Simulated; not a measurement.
SnH3OCl: several calculations on one system

Part 1: Relaxation

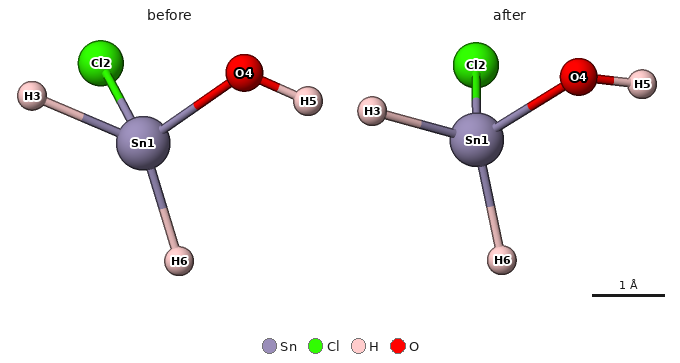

The structure of SnH$_{3}$OCl before (left) and after (right) a relaxation, at one scale.

A ball-and-stick model, seen at a tilt.

The run was meant to prepare an end point of a later path (reaction) calculation, from a guessed geometry; whether the relaxed structure still is that end point isn't judged here.

These are results of an electronic-structure code, RKS BLYP/def2-SVP, not measurements. Settings: no spin polarisation; force threshold 0.03 eV/Å; at most 50 steps.

What changed between the two?

Over 7 geometry steps the energy falls by 12.0 kcal/mol. The largest force component goes from 1.2 to 0.011 eV/Å. Cl2 moves most after the best rigid fit: 0.52 Å. By element the largest moves are Cl 0.52 Å, H 0.49 Å, Sn 0.11 Å, O 0.11 Å. Among the angles between lasting bonds that change: Cl2–Sn1–H3 76.8° → 109.2°, H3–Sn1–H6 130.6° → 118.0°, Cl2–Sn1–H6 113.2° → 106.2°.

Part 2: Relaxation

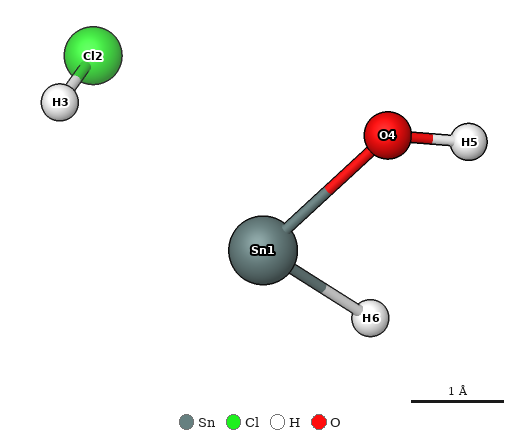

SnH3OCl, before the relaxation. A ball-and-stick model, seen at a tilt.

The run was meant to prepare an end point of a later path (reaction) calculation, from a guessed geometry; whether the relaxed structure still is that end point isn't judged here.

Method: RKS BLYP/def2-SVP.

Input file:
```yaml
crystal:
  periodic: [false, false, false]
  atoms:
    - { symbol: Sn, position_ang: [0.062481, -0.137398, -0.923311] }
    - { symbol: Cl, position_ang: [1.847092, -0.096323, 2.211383] }
    - { symbol: H, position_ang: [2.285957, 0.184874, 0.975903] }
    - { symbol: O, position_ang: [-1.09257, 1.545438, -0.863754] }
    - { symbol: H, position_ang: [-2.015022, 1.345708, -0.602052] }
    - { symbol: H, position_ang: [-1.280038, -1.2941, -0.478168] }
basis:
  gaussian: { orbitals: def2-SVP }
hamiltonian:
  xc: blyp
relax:
  f_tol: 0.03
  max_steps: 50
output:
  orbitals: {}
```

Command:
```bash
dft run input.yaml --threads 1 --pin off --max-ram 2048MiB --backend cpu --events-out ev --progress --plain --runs-dir out
```

> Where does the relaxation end?

Cl2 moves most after the best rigid fit: 0.63 Å. Largest moves by element: Cl 0.63 Å, H 0.52 Å, Sn 0.30 Å, O 0.11 Å. Near-neighbour distances that change, for instance: Sn1–Cl2 3.607 → 3.274 Å, Cl2–H3 1.341 → 1.303 Å, Sn1–O4 2.042 → 2.050 Å, Sn1–H6 1.827 → 1.835 Å. The energy falls by 8.25 kJ/mol in 15 accepted moves (18 points after the start). The largest force component goes from 0.87 to 0.028 eV/Å. The line search rejected the trial steps at points 3, 11, 13 of the run, counted from 0. The forces were under the threshold at step 12 (counted from 0), but the run went on from there. The run took 38 s on 1 thread of Arm Neoverse V1 (shared host), peak memory 0.14 GiB.

The structure at the end:

```xyz
6

Sn   -0.0231   -0.2790   -1.1736
Cl    1.4982   -0.2933    1.7258
H     2.4250    0.5331    1.3312
O    -1.0124    1.4985   -0.9178
H    -1.8297    1.3746   -0.3925
H    -1.2500   -1.2857   -0.2530
```

The end point in the same view:

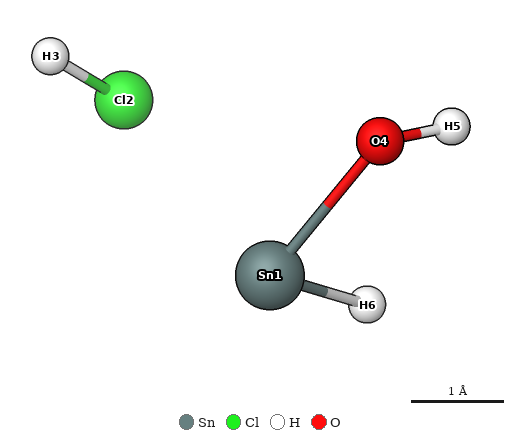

Limits of the set-up: the start holds two separate molecules, 2.9 Å apart at their closest, whose relative position is a soft coordinate and is computed without a dispersion correction.

Part 3: Path

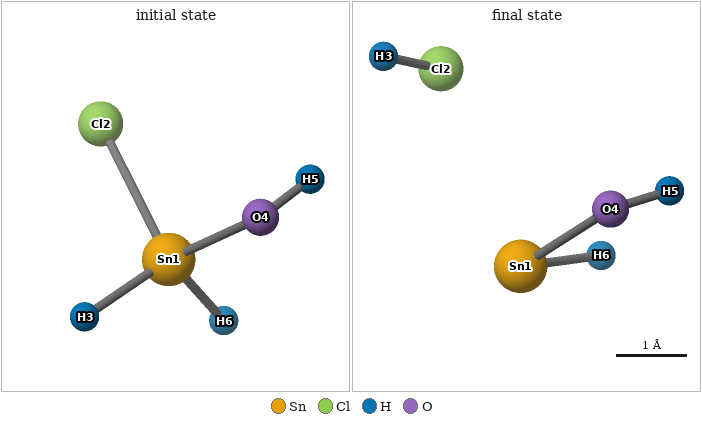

The two relaxed end points of a path for SnH3OCl. A ball-and-stick model, seen at a tilt.

All numbers below come from RKS BLYP/def2-SVP.

Settings: 7 movable images; climbing image; force threshold 0.03 eV/Å; iteration limit 60.

Start:
```xyz
6

Sn    0.3120   -0.0931   -0.0099
Cl    0.4850    0.0889    2.3761
H     1.8732    0.1197   -0.7088
O    -0.7192    1.4927   -0.7008
H    -1.6180    1.5203   -0.3134
H    -0.5250   -1.5804   -0.3231
```

End:
```xyz
6

Sn   -0.1535   -0.4328   -1.0877
Cl    1.6183   -0.1492    1.6512
H     2.5379    0.5714    1.0745
O    -1.0457    1.4106   -0.9893
H    -1.8172    1.3971   -0.3862
H    -1.3320   -1.2488    0.0575
```

Question: What barrier does the band find between them, and by what path?

Answer: The energy climbs by 1.54 eV to image 3 and then falls by 0.92 eV, so the end point sits at +0.62 eV. Breaking: Sn1–Cl2 (2.40 → 2.70 at the top → 3.27 Å), Sn1–H3 (1.72 → 1.79 at the top → 3.60 Å). Forming: Cl2–H3 (3.38 → 1.88 at the top → 1.30 Å). The band converged in 13 iterations, with a climbing image at the top.

Energies of the converged images:

| image | path (Å) | E (eV) |
| --- | --- | --- |
| 0 | 0.00 | 0.000 |
| 1 | 0.53 | 0.131 |
| 2 | 1.06 | 0.854 |
| 3 | 1.59 | 1.539 |
| 4 | 1.98 | 1.126 |
| 5 | 2.37 | 0.761 |
| 6 | 2.76 | 0.679 |
| 7 | 3.15 | 0.636 |
| 8 | 3.53 | 0.623 |

The geometry at the top of the path:

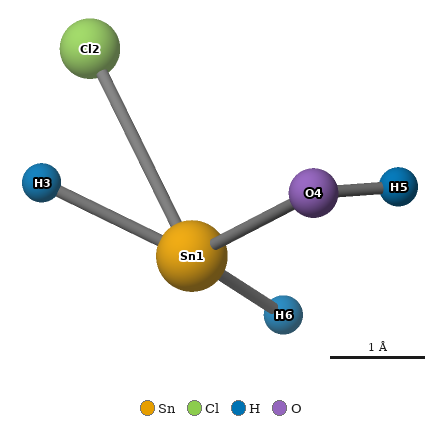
